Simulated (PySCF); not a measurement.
C$_{4}$H$_{9}$NO (n-methylpropionamide)

```
atom    x (Å)    y (Å)    z (Å)
   C  -2.3979   0.3373  -0.2421
   C  -1.1473  -0.4963  -0.4852
   C   0.1153   0.2756  -0.1249
   O   0.1198   1.4071   0.3053
   N   1.2518  -0.4343  -0.3317
   C   2.5627   0.0993  -0.0548
   H  -3.2910  -0.2332  -0.4859
   H  -2.3728   1.2358  -0.8526
   H  -2.4442   0.6422   0.7999
   H  -1.0856  -0.7893  -1.5364
   H  -1.1794  -1.4076   0.1175
   H   1.1953  -1.3710  -0.6973
   H   3.0828  -0.5120   0.6853
   H   3.1634   0.1503  -0.9652
   H   2.4228   1.1040   0.3403
```

Geometry: GFN2-xTB.

All numbers below come from PBE0/def2-SVPD, SCF density, gas phase in PySCF.

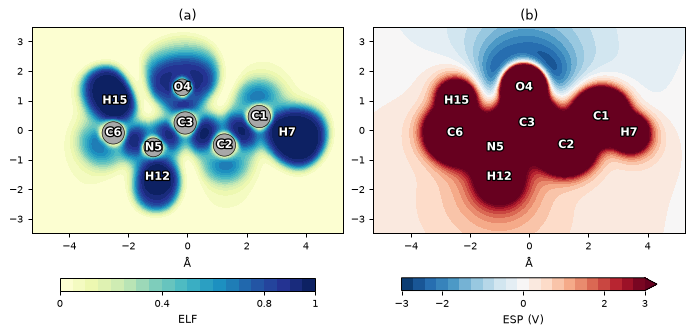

Figure 1. (a) electron localisation function; (b) electrostatic potential on the plane of atoms C3, N5 and C6. Grey discs cover the atomic cores in the ELF map.

Question: What do the fields say about this system?

Answer: Atoms in the plane: C, O, N and H. C–O (1.21 Å): the ELF peaks at about 0.90 between the atoms; a multiple bond. C–N (1.36 Å): the ELF peaks at about 0.90 between the atoms, as expected for localised, covalent bonding. C–C (1.52 Å): the ELF peaks at about 0.95 between the atoms (a shared electron pair). N–H (1.01 Å): the ELF climbs to about 1 towards the hydrogen, as it does in any bond to H (an ordinary covalent bond to hydrogen). C–N (1.44 Å): the ELF peaks at about 0.95 between the atoms: localised, covalent bonding. The ELF also peaks beside O4, away from the bonds: lone-pair regions. In this plane, outside the dense part of the molecule, the potential is most negative (−2.6 V) near O4.

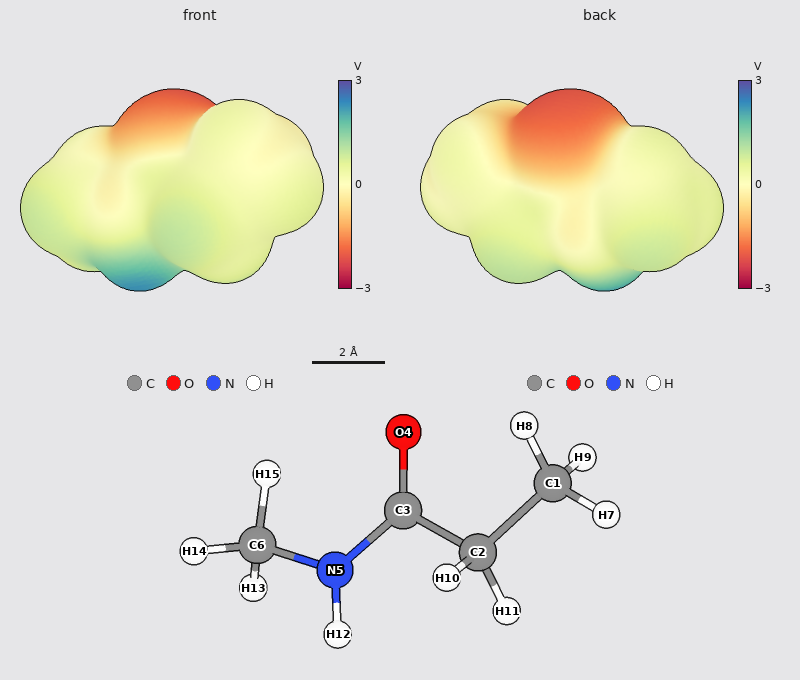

Figure 2. The electrostatic potential painted on the density surface at 0.002 e/bohr³, seen from the front and from behind; the colour scale runs from red (negative) to blue (positive). The bare structure is drawn below in the same view.

Question: Describe the electrostatic potential map.

Answer: The most negative region (about −2.1 V) lies over O4, the most positive (about +2.2 V) over H12. O4 is a likely acceptor of a hydrogen bond.

Question: What dipole moment does the calculation give?

Answer: Its dipole moment is 3.72 D.

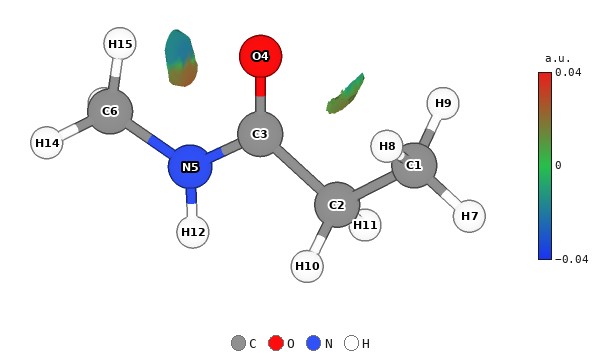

Figure 3. Non-covalent interaction (NCI) plot: the surface where the reduced density gradient is 0.5, for densities under 0.05 a.u., coloured by sign(λ₂)ρ; seen at a tilt.

Question: What holds or crowds the atoms apart from the covalent bonds?

Answer: Between H15 and C6 on one side and O4 and C3 on the other: a weak contact, attractive (blue-green) on one side and crowded (olive to red) on the other; between C1 and H8 on one side and O4 and C3 on the other: a weak contact (green).

Timing: the TDDFT PBE0/def2-SVPD run behind this (15 atoms in its input) took 21 s on one thread of Arm Neoverse V2, with a peak memory of 0.78 GiB. The host was shared, so the time is rough.
